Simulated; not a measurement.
A series of calculations on C3H5Cl

## 1. Relaxation

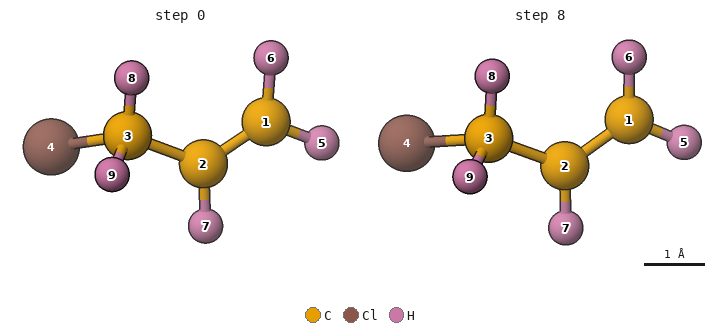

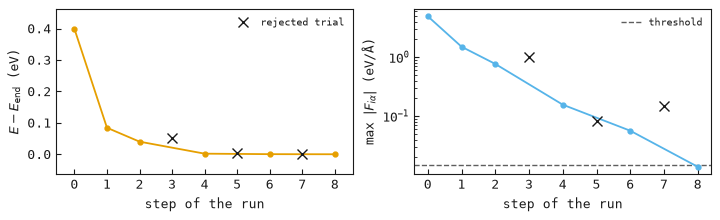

First and last geometry of a relaxation of C$_{3}$H$_{5}$Cl, with the history of the run. A ball-and-stick model, seen at a tilt.

The run was meant to prepare an end point of a later path (torsion) calculation, from a guessed geometry; whether the relaxed structure still is that end point isn't judged here.

Method: RKS BLYP-D4/def2-SVP.

Input file:
```yaml
crystal:
  periodic: [false, false, false]
  atoms:
    - { symbol: C, position_ang: [-0.2533, 1.2795, -0.4336] }
    - { symbol: C, position_ang: [0.3483, 0.1535, -0.3853] }
    - { symbol: C, position_ang: [0.0349, -0.9239, 0.5941] }
    - { symbol: Cl, position_ang: [-0.34, -2.3949, -0.2493] }
    - { symbol: H, position_ang: [-0.0397, 2.0593, -1.2123] }
    - { symbol: H, position_ang: [-1.111, 1.5817, 0.2359] }
    - { symbol: H, position_ang: [1.1808, -0.032, -1.091] }
    - { symbol: H, position_ang: [-0.7005, -0.639, 1.2895] }
    - { symbol: H, position_ang: [0.9689, -1.1304, 1.235] }
basis:
  gaussian: { orbitals: def2-SVP }
hamiltonian:
  xc: blyp
  dispersion: d4
relax:
  f_tol: 0.015
  max_steps: 40
```

Command:
```bash
dft run input.yaml --threads 1 --pin off --max-ram 2048MiB --backend cpu --events-out ev --progress --plain --runs-dir out
```

What do the curves and the structures tell?

It converged. The atom that moves furthest after the best rigid fit is Cl4 (0.10 Å). By element the largest moves are Cl 0.10 Å, C 0.07 Å, H 0.05 Å. Some distances before and after: C3–Cl4 1.737 → 1.847 Å, C1–C2 1.278 → 1.346 Å, C3–H8 1.051 → 1.106 Å, C3–H9 1.151 → 1.107 Å. Bond angles that change, for instance: Cl4–C3–H8 113.6° → 106.9°, H5–C1–H6 111.7° → 116.9°, H8–C3–H9 104.3° → 109.3°. Over 5 accepted moves (8 points after the start) the energy falls by 0.399 eV. Largest force component: 4.9 eV/Å at the start, 0.014 eV/Å at the end. The line search rejected the trial steps at points 3, 5, 7 of the run, counted from 0.

## 2. Relaxation

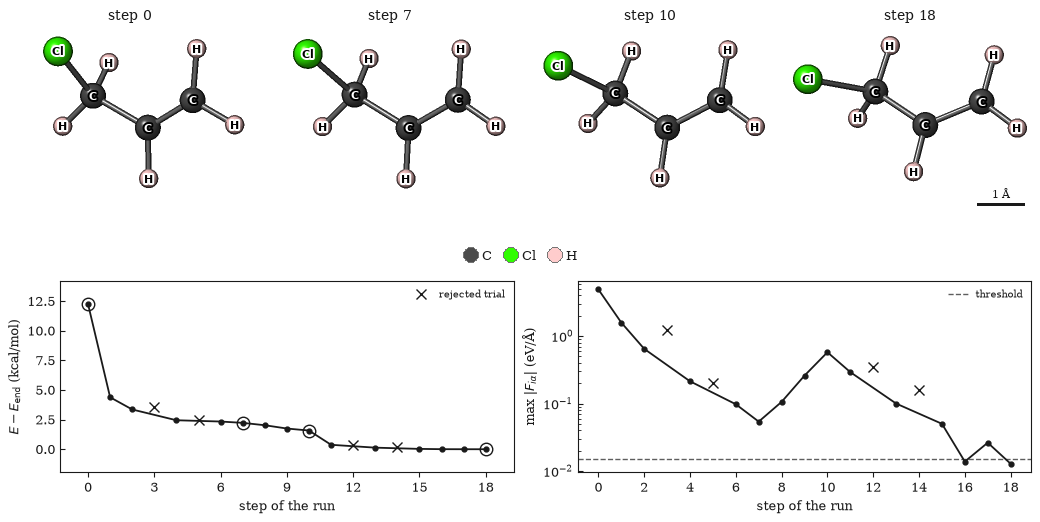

Frames of a relaxation of C₃H₅Cl, marked on the history of the run. Style: ball-and-stick. Shown at a tilt.

The run was meant to prepare an end point of a later path (torsion) calculation, from a guessed geometry; whether the relaxed structure still is that end point isn't judged here.

Computed with an electronic-structure code, RKS BLYP-D4/def2-SVP. Set-up: no spin polarisation; force threshold 0.015 eV/Å; at most 40 steps.

Question: What happens along the run?

Answer: The Cl atom moves most after the best rigid fit: 0.90 Å. By element the largest moves are Cl 0.90 Å, H 0.75 Å, C 0.26 Å. Among the contacts that change: C–Cl 1.737 → 1.847 Å, C–C 1.278 → 1.346 Å, C–H 1.051 → 1.107 Å, C–H 1.151 → 1.106 Å. Bond angles that change, for instance: Cl–C–H 113.6° → 105.1°, H–C–H 111.7° → 117.0°, H–C–H 104.3° → 109.3°. Among other motions, groups turn about C–C by about 55°. After 14 accepted moves (18 points after the start) the energy has fallen by 12.3 kcal/mol. Largest force component: 4.9 eV/Å at the start, 0.013 eV/Å at the end. The line search rejected the trial steps at points 3, 5, 12, 14 of the run, counted from 0. The forces were under the threshold at step 16 (counted from 0), but the run went on from there. Cost: 48 s on 1 thread of Intel(R) Xeon(R) Platinum 8259CL CPU @ 2.50GHz (Skylake/Cascade Lake), with other jobs on the host, peak memory 0.13 GiB. From step 0 to 7: the Cl atom moves most (0.23 Å), energy −10.0 kcal/mol. From step 7 to 10: Cl and H atoms move most (0.32 Å), energy −0.65 kcal/mol. From step 10 to 18: the Cl atom moves most (0.39 Å), energy −1.58 kcal/mol.

## 3. Path

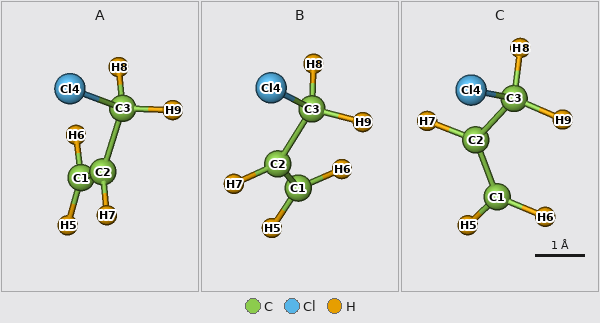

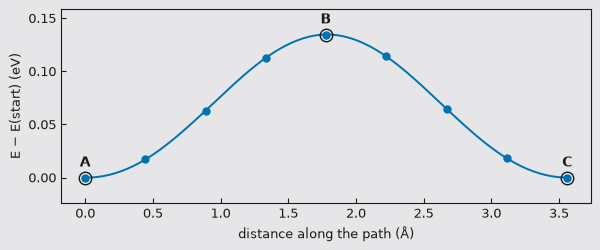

NEB run on C3H5Cl. Images are numbered from 0 (start) to 8 (end). Frames A to C are images 0, 4, 8. The picture is a ball-and-stick view, seen from a free direction.

Method: RKS BLYP-D4/def2-SVP. Set-up: 7 movable images; climbing image; force threshold 0.05 eV/Å; iteration limit 60; starting path through a guess of the saddle point.

Question: Read off the barrier and say what moves.

Answer: The motion is a rotation about the C2–C3 bond by about 125°. No bond forms or breaks between the ends. The two ends have the same energy, and the highest point, image 4, lies 0.135 eV above the start. The band converged in 8 iterations. The largest component of the band force went from 6.4 to 0.018 eV/Å. The climbing image converged on the top of the path. Its vibrational analysis gives one imaginary mode (144i cm⁻¹), as a transition state must have.

Cost: 2.6 min on 1 thread of Intel(R) Xeon(R) Platinum 8259CL CPU @ 2.50GHz (Skylake/Cascade Lake), with other jobs on the host, peak memory 0.13 GiB.
